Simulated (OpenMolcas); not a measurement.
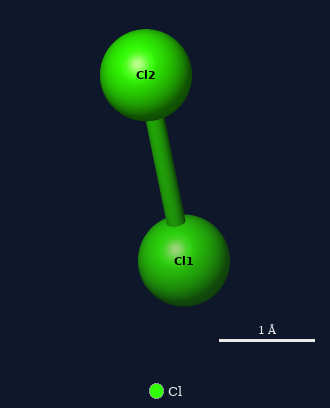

Figure 1. The input geometry (ball-and-stick view, seen at an oblique angle; atoms are numbered from 1 in the order of the input).

Cl2: single-point calculation (part 1 of 2)

The run: single-point calculation of Cl2, SMILES ClCl. Method and program: NEVPT2/aug-cc-pVTZ (OpenMolcas 26.06).

A bond length was changed on purpose from its optimised value.

Input file
```
* Cl2 NEVPT2
&GATEWAY
BasLib
$CurrDir
Coord
2
angstrom
Cl       1.099410      -0.366084       0.563687
Cl      -0.845690       0.281600      -0.433600
Basis
aug-cc-pVTZ
Group
NoSym
&SEWARD
&RASSCF
FileOrb
$CurrDir/step2.RasOrb
Spin
1
Nactel
4 0 0
Inactive
15
Ras2
4
OrbListing
Few
OrbAppear
Compact
&CASPT2
SC-NEVPT2
Frozen
10
```

Machine: 1 thread of Arm Neoverse V1, 24 GiB of memory available, shared host.

Launch command:
```bash
export MOLCAS_MEM=1860
pymolcas step5.input > step5.log
```

Log
```
--- Start Module: gateway ---

                                              &GATEWAY

                       available to each process: 1.9 GB of memory, 1 thread

 Basis Set     1 Label: CL.AUG-CC-PVTZ
 Basis set is read from library:.
 basistype.tbl is not found

++    Symmetry information:
      ---------------------

                    Character Table for C1

                             E
                    a        1  x, y, xy, Rz, z, xz, Ry, yz, Rx, I
--

++    Basis set information:
      ----------------------

      Basis set label: CL.AUG-CC-PVTZ.........

      Electronic valence basis set:
      ------------------
      Associated Effective Charge  17.000000 au
      Associated Actual Charge     17.000000 au
      Nuclear Model: Point charge

      Shell  nPrim  nBasis  Cartesian Spherical Contaminant
         s      16       6        X
         p      10       5        X
         d       3       3                 X
         f       2       2                 X
--

++    Molecular structure info:
      -------------------------

                    ************************************************
                    **** Cartesian Coordinates / bohr, angstrom ****
                    ************************************************

     Center  Label                x              y              z                     x              y              z
        1      CL1              2.077584      -0.691798       1.065214              1.099410      -0.366084       0.563687
        2      CL2             -1.598122       0.532147      -0.819385             -0.845690       0.281600      -0.433600
--

            Nuclear Potential Energy             67.08140450 au

--- Stop Module: gateway /rc=_RC_ALL_IS_WELL_ ---

--- Start Module: seward ---

                                              &SEWARD

                       available to each process: 1.9 GB of memory, 1 thread

               SEWARD will generate:
                  Multipole Moment integrals up to order  2
                  Kinetic Energy integrals
                  Nuclear Attraction integrals (point charge)
                  One-Electron Hamiltonian integrals
                  Velocity integrals
                  Orbital angular momentum around (  0.2397  -0.0798   0.1229 )
                  Velocity quadrupole around (  0.2397  -0.0798   0.1229 )
                  Two-Electron Repulsion integrals

                   Integrals are discarded if absolute value <: 1.00E-14
                   Integral cutoff threshold is set to       <: 1.00E-16

            Nuclear Potential Energy             67.08140450 au

      Basis set specifications :
      Symmetry species         a
      Basis functions          100

--- Stop Module: seward /rc=_RC_ALL_IS_WELL_ ---
--- Module seward spent 3 seconds ---

--- Start Module: rasscf ---

                                              &RASSCF

                       available to each process: 1.9 GB of memory, 1 thread

      Header of the ONEINT file:
      --------------------------

      OrdInt status: non-squared

      Cartesian coordinates in angstrom:
      -----------------------------------------------------
      No.  Label        X            Y            Z
      -----------------------------------------------------
       1   CL1        1.09941000  -0.36608400   0.56368700
       2   CL2       -0.84569000   0.28160000  -0.43360000
      -----------------------------------------------------
      Nuclear repulsion energy =   67.08140450

++    Wave function specifications:
      -----------------------------

      Number of closed shell electrons          30
      Number of electrons in active shells       4
      Max number of holes in RAS1 space          0
      Max nr of electrons in RAS3 space          0
      Number of inactive orbitals               15
      Number of active orbitals                  4
      Number of secondary orbitals              81
      Spin quantum number                      0.0
      State symmetry                             1
--

++    Orbital specifications:
      -----------------------

      Symmetry species                           1
                                                 a
      Frozen orbitals                            0
      Inactive orbitals                         15
      Active orbitals                            4
      RAS1 orbitals                              0
      RAS2 orbitals                              4
      RAS3 orbitals                              0
      Secondary orbitals                        81
      Deleted orbitals                           0
      Number of basis functions                100
--

++    CI expansion specifications:
      ----------------------------

      Number of CSFs                            20
      Number of spin combinations               21
      Number of determinants                    36
      Number of root(s) required                 1
      Root chosen for geometry opt.              1
      CI root used                               1

      highest root included in the CI            1
      max. size of the explicit Hamiltonian     20
--

++    Optimization specifications:
      ----------------------------

      RASSCF algorithm: Conventional
      Maximum number of macro iterations       200
      Maximum number of SX iterations          100
      Threshold for RASSCF energy            1.000E-08
      Threshold for max MO rotation          1.000E-01
      Threshold for max BLB element          1.000E-04
      Level shift parameter                  5.000E-01
      Make Quasi-Newton update
--

      The MO-coefficients are taken from the file:
      step2.RasOrb
      Title: RASSCF average (pseudo-natural) orbitals

      Total molecular charge    0.00

      ************************************************************************************************************************
      *                                            Wave function control section                                             *
      ************************************************************************************************************************

                                         RASSCF iterations: Energy and convergence statistics
                                         ----------------------------------------------------

          iter iter root      energy       change     param      element    value   shift minimum  type update hh:mm:ss
 Nr of preliminary CI iterations:   1
        1   1    4    1  -919.02033175    0.00E+00   4.30E-05   14  19 1  3.28E-06   0.12   0.00    SX    NO    0:00:00
        2   1    3    1  -919.02033175   -4.82E-10   3.81E-05   16  52 1  1.67E-06   0.12   0.00    SX    NO    0:00:00
        3   1    3    1  -919.02033175   -2.12E-10   3.34E-05   11  19 1  1.02E-06   0.12   0.00    SX    NO    0:00:00
        4   1    3    1  -919.02033175   -1.51E-10   2.94E-05   11  19 1  9.03E-07   0.12   0.00    SX    NO    0:00:00
      Convergence after  4 iterations
        5   1    3    1  -919.02033175   -1.10E-10   2.94E-05   11  19 1  7.95E-07   0.12   0.00    SX    NO    0:00:00

      ************************************************************************************************************************
                                                      Wave function printout:
                       occupation of active orbitals, and spin coupling of open shells (u,d: Spin up or down)
      ************************************************************************************************************************

      Note: transformation to natural orbitals
      has been made, which may change the order of the CSFs.

      printout of CI-coefficients larger than  0.05 for root  1
      energy=    -919.020332
      conf/sym  1111     Coeff  Weight
             1  2200   0.96839 0.93777
            12  0220  -0.22908 0.05248
            15  uudd  -0.06750 0.00456

      Natural orbitals and occupation numbers for root  1
      sym 1:   1.887558   1.987591   0.115688   0.009163

      ************************************************************************************************************************
      *                                                    Final results                                                     *
      ************************************************************************************************************************

++    Final optimization conditions:
      ------------------------------

      Average CI energy                            -919.02033175
      RASSCF energy for state  1                   -919.02033175
      Super-CI energy                                -0.00000000
      RASSCF energy change                           -0.00000000
      Max change in MO coefficients              -4.505E-05
      Max non-diagonal density matrix element     2.936E-05
      Maximum BLB matrix element                  7.947E-07
      (orbital pair  11,  19 in symmetry   1)
      Norm of electronic gradient            2.430E-06
--

      Final state energy(ies):
      ------------------------

::    RASSCF root number  1 Total energy:   -919.02033175

++    Molecular orbitals:
      -------------------

      Pseudonatural active orbitals and approximate occupation numbers

      MOLECULAR ORBITALS FOR SYMMETRY SPECIES 1: a

      INDEX  ENERGY  OCCUPATION COEFFICIENTS ...
          1 -104.9034    2.0000
                 1 CL1    1s     ( 0.9516)  51 CL2    1s     ( 0.3074)
          2 -104.9034    2.0000
                 1 CL1    1s     (-0.3074)  51 CL2    1s     ( 0.9516)
          3  -10.6233    2.0000
                 2 CL1    1s     ( 0.7327)  52 CL2    1s     ( 0.6799)
          4  -10.6233    2.0000
                 2 CL1    1s     (-0.6799)  52 CL2    1s     ( 0.7328)
          5   -8.0898    2.0000
                 7 CL1    2px    ( 0.6129)  12 CL1    2py    (-0.2041)  17 CL1    2pz    ( 0.3142)  57 CL2    2px    ( 0.5896)
                62 CL2    2py    (-0.1964)  67 CL2    2pz    ( 0.3023)
          6   -8.0897    2.0000
                 7 CL1    2px    (-0.5902)  12 CL1    2py    ( 0.1965)  17 CL1    2pz    (-0.3026)  57 CL2    2px    ( 0.6134)
                62 CL2    2py    (-0.2043)  67 CL2    2pz    ( 0.3145)
          7   -8.0869    2.0000
                 7 CL1    2px    (-0.4808)  12 CL1    2py    (-0.2572)  17 CL1    2pz    ( 0.7708)  57 CL2    2px    ( 0.1688)
                67 CL2    2pz    (-0.2706)
          8   -8.0869    2.0000
                 7 CL1    2px    (-0.1688)  17 CL1    2pz    ( 0.2707)  57 CL2    2px    (-0.4809)  62 CL2    2py    (-0.2572)
                67 CL2    2pz    ( 0.7708)
          9   -8.0869    2.0000
                12 CL1    2py    ( 0.6604)  17 CL1    2pz    ( 0.2709)  62 CL2    2py    ( 0.6404)  67 CL2    2pz    ( 0.2627)

         10   -8.0868    2.0000
                12 CL1    2py    (-0.6404)  17 CL1    2pz    (-0.2626)  62 CL2    2py    ( 0.6604)  67 CL2    2pz    ( 0.2709)
```

Time and hardware: the OpenMolcas run behind this (2 atoms in its input) took 9.3 s of wall time on one thread of Arm Neoverse V1. The machine was shared with other jobs.
